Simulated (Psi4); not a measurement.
**CH2BCl2F (SMILES FB(Cl)CCl) at wB97X/6-31G(d) (spherical functions)**

What is the vertical ionisation energy of CH2BCl2F at wB97X/6-31G* (spherical functions)? 

Program for the calculation: Psi4 1.11.

1 further run of the same task is left out (set aside as unsound or not needed). Runs told in other sessions of the task aren't counted.

## (1) Starting point

CH2BCl2F has 7 atoms, charge 0, and is taken as a singlet. As SMILES, `FB(Cl)CCl`. Geometry: relaxed at PBE0-D4/def2-TZVP. This is one conformer, not always the lowest.

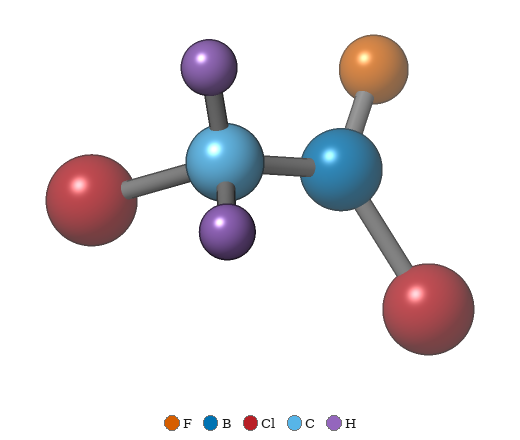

Viewed from a chosen angle; fluorine orange, boron blue, chlorine red, carbon blue, hydrogen purple.

## (2) The energy at wB97X/6-31G(d) (spherical functions)

File job.json:

```json
{
 "schema_name": "qcschema_input",
 "schema_version": 1,
 "molecule": {
  "schema_name": "qcschema_molecule",
  "schema_version": 2,
  "symbols": ["F", "B", "Cl", "C", "Cl", "H", "H"],
  "geometry": [2.73896905, -1.45168761, 1.925064, 0.6706638, -1.41143644, 0.54820955, -0.46959694, -4.27777303, -0.63022366, -0.67406531, 1.16426027, -0.04006219, 0.91595025, 2.27485231, -2.82211699, -0.3960866, 2.57815335, 1.4303337, -2.67018301, 0.99512978, -0.49756489],
  "molecular_charge": 0,
  "molecular_multiplicity": 1,
  "fix_symmetry": "c1"
 },
 "driver": "energy",
 "model": {
  "method": "wb97x",
  "basis": "6-31G*"
 },
 "keywords": {
  "puream": true,
  "e_convergence": 1e-09,
  "d_convergence": 1e-08,
  "scf_type": "pk",
  "dft_radial_points": 99,
  "dft_spherical_points": 590,
  "scf_properties": ["WIBERG_LOWDIN_INDICES", "MAYER_INDICES", "QUADRUPOLE"]
 }
}
```

Launch:

```
$ psi4 --qcschema job.json -n 1 --memory 2200MB
```

stdout:

```text
[...]
  Running in c1 symmetry.
[...]
  Nuclear repulsion =  251.699498220549771
[...]
  Multiplicity = 1
[...]
  Nalpha       = 28
  Nbeta        = 28
[...]
    Number of basis functions: 82
[...]
   @RKS iter   1: -1084.35622856671148   -4.13895e-01   4.62506e-03 ADIIS/DIIS
[...]
   @RKS iter  12: -1084.42085081717437   -6.13909e-12   6.03711e-09 DIIS
[...]
    Orbital Energies [Eh]
    ---------------------
    Doubly Occupied:
       1A   -101.505037     2A   -101.503693     3A    -24.787630
       4A    -10.326319     5A     -9.559252     6A     -9.555115
       7A     -7.318797     8A     -7.318013     9A     -7.313227
      10A     -7.311415    11A     -7.306956    12A     -7.306584
      13A     -6.963752    14A     -1.364090    15A     -1.006119
      16A     -0.980321    17A     -0.819728    18A     -0.688244
      19A     -0.618665    20A     -0.607335    21A     -0.593712
      22A     -0.561603    23A     -0.534646    24A     -0.491393
      25A     -0.458886    26A     -0.443395    27A     -0.416285
      28A     -0.405734
[...]
  @RKS Final Energy: -1084.42085081717437
   => Energetics <=
    Nuclear Repulsion Energy =            251.6994982205497706
    One-Electron Energy =               -1996.8516240832620952
    Two-Electron Energy =                 718.6176110648200392
    DFT Exchange-Correlation Energy =     -57.8863360192819982
    Empirical Dispersion Energy =           0.0000000000000000
    VV10 Nonlocal Energy =                  0.0000000000000000
    Total Energy =                      -1084.4208508171743688
[...]
 Multipole Moments:
 ------------------------------------------------------------------------------------
     Multipole            Electronic (a.u.)      Nuclear  (a.u.)        Total (a.u.)
 ------------------------------------------------------------------------------------
 L = 1.  Multiply by 2.5417464519 to convert [e a0] to [Debye]
 Dipole X            :          2.4047653           -2.8937503           -0.4889850
 Dipole Y            :         -3.0876348            3.3574661            0.2698312
 Dipole Z            :          0.3090954            0.2293251            0.5384205
 Magnitude           :                                                    0.7757653
 L = 2.  Multiply by 1.3450342976 to convert [e a0^2] to [Debye ang]
 Quadrupole XX       :       -114.1329449           83.4547321          -30.6782128
 Quadrupole XY       :        -43.5894535           42.6749535           -0.9145000
[...]
```

The result, in JSON:

```text
{
 "driver": "energy",
 "model": {
  "method": "wb97x",
  "basis": "6-31G*"
 },
 "success": true,
 "return_result": -1084.4208508171744,
 "properties": {
  "calcinfo_nbasis": 82,
  "calcinfo_nmo": 82,
  "calcinfo_nalpha": 28,
  "calcinfo_nbeta": 28,
  "calcinfo_natom": 7,
  "nuclear_repulsion_energy": 251.69949822054977,
  "return_energy": -1084.4208508171744,
  "scf_one_electron_energy": -1996.851624083262,
  "scf_two_electron_energy": 718.61761106482,
  "scf_xc_energy": -57.886336019282,
  "scf_dipole_moment": [-0.4889849934902113, 0.26983122174084073, 0.5384204651748825],
  "scf_total_energy": -1084.4208508171744,
  "scf_iterations": 12
 }
}
```

Wall time 27 s (1 thread of AMD EPYC 7R43 (Zen 3), shared host); peak memory 1.1 GiB.

## (3) The doublet cation: energy and gradient at U-wB97X/6-31G(d) (spherical functions)

File calc.in:

```
memory 2200 MB

molecule m {
  1 2
  F      1.449400    -0.768200     1.018700
  B      0.354900    -0.746900     0.290100
  Cl    -0.248500    -2.263700    -0.333500
  C     -0.356700     0.616100    -0.021200
  Cl     0.484700     1.203800    -1.493400
  H     -0.209600     1.364300     0.756900
  H     -1.413000     0.526600    -0.263300
  units angstrom
  symmetry c1
  no_reorient
  no_com
}

set basis 6-31G*
set reference uks
set puream true
set e_convergence 1e-09
set d_convergence 1e-08
set scf_type pk
set dft_radial_points 99
set dft_spherical_points 590
set maxiter 100

gradient('wb97x')
```

Launch:

```
$ psi4 calc.in calc.out -n 1
```

calc.out, cut to the lines that bear on the results:

```text
[...]
  Running in c1 symmetry.
[...]
  Nuclear repulsion =  251.699498113820738
[...]
  Multiplicity = 2
[...]
  Nalpha       = 28
  Nbeta        = 27
[...]
    Number of basis functions: 82
[...]
   @UKS iter   1: -1083.93036796448359    1.19653e-02   4.76004e-03 ADIIS/DIIS
[...]
   @UKS iter  23: -1084.00655669088405   -1.97815e-11   9.78246e-09 DIIS
[...]
   @S^2 Observed:                7.552165909E-01
[...]
  @UKS Final Energy: -1084.00655669088405
   => Energetics <=
    Nuclear Repulsion Energy =            251.6994981138207379
    One-Electron Energy =               -1983.2042630733021724
    Two-Electron Energy =                 705.1833100958592695
    DFT Exchange-Correlation Energy =     -57.6851018272619100
    Empirical Dispersion Energy =           0.0000000000000000
    VV10 Nonlocal Energy =                  0.0000000000000000
    Total Energy =                      -1084.0065566908840538
  UHF NO Occupations:
  HONO-2 :   26  A 1.9995459
  HONO-1 :   27  A 1.9983234
[...]
 Multipole Moments:
 ------------------------------------------------------------------------------------
     Multipole            Electronic (a.u.)      Nuclear  (a.u.)        Total (a.u.)
 ------------------------------------------------------------------------------------
 L = 1.  Multiply by 2.5417464519 to convert [e a0] to [Debye]
 Dipole X            :        -28.6533509           28.4813852           -0.1719656
 Dipole Y            :         44.5181780          -43.6131782            0.9049998
 Dipole Z            :         37.0094431          -37.9307718           -0.9213286
 Magnitude           :                                                    1.3028596
[...]
  -Total Gradient:
     Atom            X                  Y                   Z
    ------   -----------------  -----------------  -----------------
       1        0.011474300136    -0.011840348704     0.006022659085
       2       -0.032393403276     0.064495500737    -0.014580231624
       3        0.001339372731    -0.019690912714    -0.002658662172
       4        0.014503209563    -0.050131502132     0.039004062035
       5        0.011042527171     0.009444820730    -0.022131900016
       6       -0.008961998555     0.001504908368    -0.008349415547
       7        0.002892131969     0.006263151013     0.002715273553
[...]
```

Run time: 82 s. Hardware: 1 thread of AMD EPYC 7R43 (Zen 3), shared host; peak memory 1.1 GiB.

## (4) Summary of results

At wB97X/6-31G* (spherical functions):

| quantity | value |
| --- | --- |
| singlet CH2BCl2F: total energy | -1084.42085 Eh |
| singlet CH2BCl2F: dipole moment | 1.97 D |
| singlet CH2BCl2F: HOMO energy | -11.04 eV |
| singlet CH2BCl2F: LUMO energy | 1.20 eV |
| singlet CH2BCl2F: HOMO–LUMO gap | 12.24 eV |
| doublet cation: total energy | -1084.00656 Eh |
| doublet cation: HOMO energy (highest over α and β) | -16.98 eV |
| doublet cation: LUMO energy (lowest over α and β) | -11.48 eV |
| doublet cation: ⟨S²⟩ | 0.755 |
| doublet cation: largest force on an atom | 3.786 eV/Å |
| vertical ionisation energy (to the doublet cation) | 11.274 eV |

What this shows: Removing an electron at fixed nuclei costs 11.27 eV (260 kcal/mol). −ε(HOMO) before ionisation, 11.04 eV, is 0.23 eV below this ionisation energy.
